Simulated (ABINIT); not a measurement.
# Run report: IrB, geometry relaxation (part 1 of 3)

System: IrB (2 atoms in the cell).
Method: Kohn-Sham DFT of a periodic cell, PBE, JTH PAW PBE v2.0 (ABINIT 10.8.3).

The structure was built on a prototype by a generator; it need not be a known phase. The run did not end well.

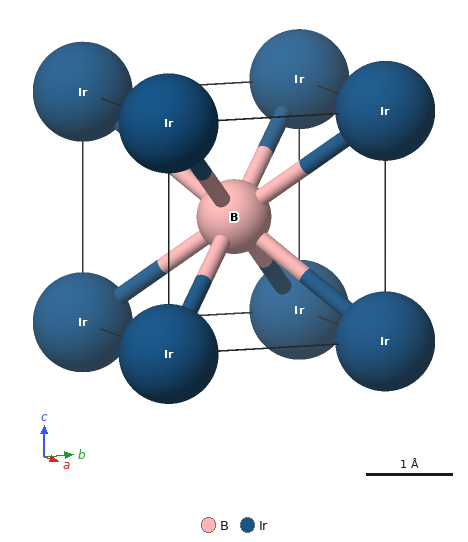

Figure 1. The input geometry (ball-and-stick view of the cell of the calculation, seen slightly off an axis). An atom can appear more than once, as a periodic image.

The input:
```
# Pseudopotentials
pp_dirpath "./"
pseudos "B.GGA_PBE-JTH.xml, Ir.GGA_PBE-JTH.xml"

# Structure
acell 3*1.0
rprim
     5.1701583961     0.0000000000     0.0000000000
     0.0000000000     5.1701583961     0.0000000000
     0.0000000000     0.0000000000     5.1701583961
ntypat 2
znucl 5 77
natom 2
typat 1 2
xred
     0.5000000000     0.5000000000     0.5000000000
     0.0000000000     0.0000000000     0.0000000000
chkprim 0
chksymtnons 0
tolsym 1.0e-6

# Plane-wave basis
ecut 16.0
pawecutdg 32.0
pawxcdev 0
pawovlp -1

# k points
kptopt 1
ngkpt 10 10 10
nshiftk 1
shiftk 0.0 0.0 0.0

# Exchange and correlation
ixc 11

# Bands and occupations
nband 13
occopt 3
tsmear 0.05 eV

# SCF cycle
nstep 100
tolvrs 1.0e-9

# Output
iomode 3
prtwf 0
prtden 0
prteig 0
prtebands 0
enunit 2

# Relaxation
ionmov 22
ntime 60
tolmxf 0.0005
optcell 2
dilatmx 1.08
ecutsm 0.5
strtarget 3*-1.699465e-04 3*0.0
```

Run on 1 thread of AMD EPYC (Zen 5), 16 GiB of memory available, shared host.

Command:
```bash
abinit run.abi > log 2>&1
```

What the program printed:
```
.Version 10.8.3 of ABINIT
 Symmetries : space group Pm -3 m (#221); Bravais cP (primitive cubic)
================================================================================
 Values of the parameters that define the memory need of the present run
     intxc =       0    ionmov =      22      iscf =      17    lmnmax =      18
     lnmax =       6     mgfft =      24  mpssoang =       3    mqgrid =    3001
     natom =       2  nloc_mem =       2    nspden =       1   nspinor =       1
    nsppol =       1      nsym =      48    n1xccc =       1    ntypat =       2
    occopt =       3   xclevel =       2
       mpw =         544          nfft =       13824          nkpt =          56
 PAW method is used; the additional fine FFT grid is defined by:
   mgfftf=        30    nfftf =     27000
================================================================================
================================================================================

--------------------------------------------------------------------------------
------------- Echo of variables that govern the present computation ------------
--------------------------------------------------------------------------------
 -outvars: echo values of preprocessed input variables --------
            acell      1.0000000000E+00  1.0000000000E+00  1.0000000000E+00 Bohr
              amu      1.08110000E+01  1.92220000E+02
          chkprim           0
      chksymtnons           0
          dilatmx      1.08000000E+00
             ecut      1.60000000E+01 Hartree
           ecutsm      5.00000000E-01 Hartree
           enunit           2
           ionmov          22
                       outvar_i_n : Printing only first  50 k-points.
              ixc          11
                       outvar_i_n : Printing only first  50 k-points.
         kptrlatt       10    0    0      0   10    0      0    0   10
          kptrlen      5.17015840E+01
            natom           2
            nband          13
            ngfft          24      24      24
          ngfftdg          30      30      30
             nkpt          56
            nstep         100
             nsym          48
            ntime          60
           ntypat           2
                       prtocc : prtvol=0, do not print more k-points.
           occopt           3
          optcell           2
        pawecutdg      3.20000000E+01 Hartree
          pawovlp     -1.0000000000E+00
         pawxcdev           0
           prtden           0
        prtebands           0
           prteig           0
            prtwf           0
            rprim      5.1701583961E+00  0.0000000000E+00  0.0000000000E+00
                       0.0000000000E+00  5.1701583961E+00  0.0000000000E+00
                       0.0000000000E+00  0.0000000000E+00  5.1701583961E+00
          spgroup         221
        strtarget     -1.69946500E-04 -1.69946500E-04 -1.69946500E-04
                       0.00000000E+00  0.00000000E+00  0.00000000E+00
           tolmxf      5.00000000E-04
           tolsym      1.00000000E-06
           tolvrs      1.00000000E-09
           tsmear      1.83746611E-03 Hartree
            typat      1  2
           useylm           1
                       outvars : Printing only first  50 k-points.
           xangst      1.3679649991E+00  1.3679649991E+00  1.3679649991E+00
                       0.0000000000E+00  0.0000000000E+00  0.0000000000E+00
            xcart      2.5850791980E+00  2.5850791980E+00  2.5850791980E+00
                       0.0000000000E+00  0.0000000000E+00  0.0000000000E+00
             xred      5.0000000000E-01  5.0000000000E-01  5.0000000000E-01
                       0.0000000000E+00  0.0000000000E+00  0.0000000000E+00
            znucl        5.00000   77.00000

================================================================================

 chkinp: Checking input parameters for consistency.

================================================================================
== DATASET  1 ==================================================================

--- !DatasetInfo
iteration_state: {dtset: 1, }
dimensions: {natom: 2, nkpt: 56, mband: 13, nsppol: 1, nspinor: 1, nspden: 1, mpw: 544, }
cutoff_energies: {ecut:  16.0, pawecutdg:  32.0, }
electrons: {nelect:   1.80000000E+01, charge:   0.00000000E+00, occopt:   3.00000000E+00, tsmear:   1.83746611E-03, }
meta: {optdriver: 0, ionmov: 22, optcell: 2, iscf: 17, paral_kgb: 0, }
...

 Exchange-correlation functional for the present dataset will be:
  GGA: Perdew-Burke-Ernzerhof functional - ixc=11
  J.P.Perdew, K.Burke, M.Ernzerhof, PRL 77, 3865 (1996)

 Real(R)+Recip(G) space primitive vectors, cartesian coordinates (Bohr,Bohr^-1):
 R(1)=  5.1701584  0.0000000  0.0000000  G(1)=  0.1934177  0.0000000  0.0000000
 R(2)=  0.0000000  5.1701584  0.0000000  G(2)=  0.0000000  0.1934177  0.0000000
 R(3)=  0.0000000  0.0000000  5.1701584  G(3)=  0.0000000  0.0000000  0.1934177
 Unit cell volume ucvol=  1.3820111E+02 bohr^3
 Angles (23,13,12)=  9.00000000E+01  9.00000000E+01  9.00000000E+01 degrees

 Coarse grid specifications (used for wave-functions):

 getcut: wavevector=  0.0000  0.0000  0.0000  ngfft=  24  24  24
         ecut(hartree)=     18.662   => boxcut(ratio)=   2.38703

 getcut : COMMENT -
  Note that boxcut > 2.2 ; recall that boxcut=Gcut(box)/Gcut(sphere) = 2
  is sufficient for exact treatment of convolution.
  Such a large boxcut is a waste : you could raise ecut
  e.g. ecut=   26.584258 Hartrees makes boxcut=2

 Fine grid specifications (used for densities):

 getcut: wavevector=  0.0000  0.0000  0.0000  ngfft=  30  30  30
         ecut(hartree)=     37.325   => boxcut(ratio)=   2.10986

--- Pseudopotential description ------------------------------------------------
- pspini: atom type   1  psp file is ./B.GGA_PBE-JTH.xml
 Pseudopotential format is: paw10
 basis_size (lnmax)=  4 (lmn_size=  8), orbitals=   0   0   1   1
 Spheres core radius: rc_sph= 1.70616958
 Shapefunction is SIN type: shapef(r)=[sin(pi*r/rshp)/(pi*r/rshp)]**2
 Radius for shape functions =  1.40269776
 Compensation charge density is not taken into account in XC energy/potential

- pspini: atom type   2  psp file is ./Ir.GGA_PBE-JTH.xml
 Pseudopotential format is: paw10
 basis_size (lnmax)=  6 (lmn_size= 18), orbitals=   0   0   1   1   2   2
 Spheres core radius: rc_sph= 2.51065676
 Shapefunction is SIN type: shapef(r)=[sin(pi*r/rshp)/(pi*r/rshp)]**2
 Radius for shape functions =  2.20407242
 Compensation charge density is not taken into account in XC energy/potential

   7.06544655E+02                                ecore*ucvol(ha*bohr**3)
--------------------------------------------------------------------------------

================================================================================

=== [ionmov=22] Limited-memory Broyden-Fletcher-Goldfarb-Shanno method
================================================================================

--- Iteration: ( 1/60) Internal Cycle: (1/1)
--------------------------------------------------------------------------------

---SELF-CONSISTENT-FIELD CONVERGENCE--------------------------------------------

--- !BeginCycle
iteration_state: {dtset: 1, itime: 1, icycle: 1, }
solver: {iscf: 17, nstep: 100, nline: 4, wfoptalg: 10, }
tolerances: {tolvrs: 1.00E-09, }
...

     iter   Etot(hartree)      deltaE(h)  residm     nres2
 ETOT  1  -79.266288787924    -7.927E+01 2.010E+01 1.125E+01
 ETOT  2  -79.913848956492    -6.476E-01 1.662E-01 3.908E+00
 ETOT  3  -79.897621714126     1.623E-02 7.220E-02 2.397E-01
 ETOT  4  -79.897904829563    -2.831E-04 2.628E-02 2.205E-02
 ETOT  5  -79.898038975469    -1.341E-04 6.785E-03 1.549E-03
 ETOT  6  -79.898046866259    -7.891E-06 1.871E-03 9.210E-05
 ETOT  7  -79.898048531930    -1.666E-06 7.396E-04 2.929E-06
 ETOT  8  -79.898048536663    -4.733E-09 8.598E-04 2.921E-07
 ETOT  9  -79.898048537536    -8.728E-10 3.954E-04 6.877E-08
 ETOT 10  -79.898048537376     1.599E-10 4.692E-04 3.454E-10

 At SCF step   10       nres2   =  3.45E-10 < tolvrs=  1.00E-09 =>converged.

 Cartesian components of stress tensor (hartree/bohr^3)
  sigma(1 1)= -5.03522592E-06  sigma(3 2)=  0.00000000E+00
  sigma(2 2)= -5.03522592E-06  sigma(3 1)=  0.00000000E+00
  sigma(3 3)= -5.03522592E-06  sigma(2 1)=  0.00000000E+00

--- !ResultsGS
iteration_state: {dtset: 1, itime: 1, icycle: 1, }
comment   : Summary of ground state results
lattice_vectors:
- [  5.1701584,   0.0000000,   0.0000000, ]
- [  0.0000000,   5.1701584,   0.0000000, ]
- [  0.0000000,   0.0000000,   5.1701584, ]
lattice_lengths: [   5.17016,    5.17016,    5.17016, ]
lattice_angles: [ 90.000,  90.000,  90.000, ] # degrees, (23, 13, 12)
lattice_volume:   1.3820111E+02
convergence: {deltae:  1.599E-10, res2:  3.454E-10, residm:  4.692E-04, diffor: null, }
etotal    :  -7.98980485E+01
entropy   :   0.00000000E+00
fermie    :   5.21580642E-01
cartesian_stress_tensor: # hartree/bohr^3
- [ -5.03522592E-06,   0.00000000E+00,   0.00000000E+00, ]
- [  0.00000000E+00,  -5.03522592E-06,   0.00000000E+00, ]
- [  0.00000000E+00,   0.00000000E+00,  -5.03522592E-06, ]
pressure_GPa:   1.4814E-01
xred      :
- [  5.0000E-01,   5.0000E-01,   5.0000E-01,  B]
- [  0.0000E+00,   0.0000E+00,   0.0000E+00, Ir]
cartesian_forces: # hartree/bohr
- [ -0.00000000E+00,  -0.00000000E+00,  -0.00000000E+00, ]
- [ -0.00000000E+00,  -0.00000000E+00,  -0.00000000E+00, ]
force_length_stats: {min:   0.00000000E+00, max:   0.00000000E+00, mean:   0.00000000E+00, }
...

 Integrated electronic density in atomic spheres:
 ------------------------------------------------
 Atom  Sphere_radius  Integrated_density
    1        1.70617          1.58782331
    2        2.51066         13.79419988

---OUTPUT-----------------------------------------------------------------------

 Cartesian coordinates (xcart) [bohr]
  2.58507919805000E+00  2.58507919805000E+00  2.58507919805000E+00
  0.00000000000000E+00  0.00000000000000E+00  0.00000000000000E+00
 Reduced coordinates (xred)
  5.00000000000000E-01  5.00000000000000E-01  5.00000000000000E-01
  0.00000000000000E+00  0.00000000000000E+00  0.00000000000000E+00
 Cartesian forces (fcart) [Ha/bohr]; max,rms= 0.00000E+00 0.00000E+00 (free atoms)
 -0.00000000000000E+00 -0.00000000000000E+00 -0.00000000000000E+00
 -0.00000000000000E+00 -0.00000000000000E+00 -0.00000000000000E+00
 Gradient of E wrt nuclear positions in reduced coordinates (gred)
  0.00000000000000E+00  0.00000000000000E+00  0.00000000000000E+00
  0.00000000000000E+00  0.00000000000000E+00  0.00000000000000E+00
 Scale of Primitive Cell (acell) [bohr]
  1.00000000000000E+00  1.00000000000000E+00  1.00000000000000E+00
 Real space primitive translations (rprimd) [bohr]
  5.17015839610000E+00  0.00000000000000E+00  0.00000000000000E+00
  0.00000000000000E+00  5.17015839610000E+00  0.00000000000000E+00
  0.00000000000000E+00  0.00000000000000E+00  5.17015839610000E+00
 Unitary Cell Volume (ucvol) [Bohr^3]=  1.38201114649691E+02
 Angles (23,13,12)= [degrees]
  9.00000000000000E+01  9.00000000000000E+01  9.00000000000000E+01
 Lengths [Bohr]
  5.17015839610000E+00  5.17015839610000E+00  5.17015839610000E+00
 Stress tensor in cartesian coordinates (strten) [Ha/bohr^3]
 -5.03522592421035E-06  0.00000000000000E+00  0.00000000000000E+00
  0.00000000000000E+00 -5.03522592421035E-06  0.00000000000000E+00
  0.00000000000000E+00  0.00000000000000E+00 -5.03522592421035E-06
 Total energy (etotal) [Ha]= -7.98980485373761E+01

--- Iteration: ( 2/60) Internal Cycle: (1/1)
--------------------------------------------------------------------------------

---SELF-CONSISTENT-FIELD CONVERGENCE--------------------------------------------

--- !BeginCycle
iteration_state: {dtset: 1, itime: 2, icycle: 1, }
solver: {iscf: 17, nstep: 100, nline: 4, wfoptalg: 10, }
tolerances: {tolvrs: 1.00E-09, }
...
```

Run time: the PBE cell relaxation behind this (2 atoms in its input) lasted 31 s of wall time on one thread of AMD EPYC 9R45 (Zen 5). The machine was shared with other jobs, which can slow a run.
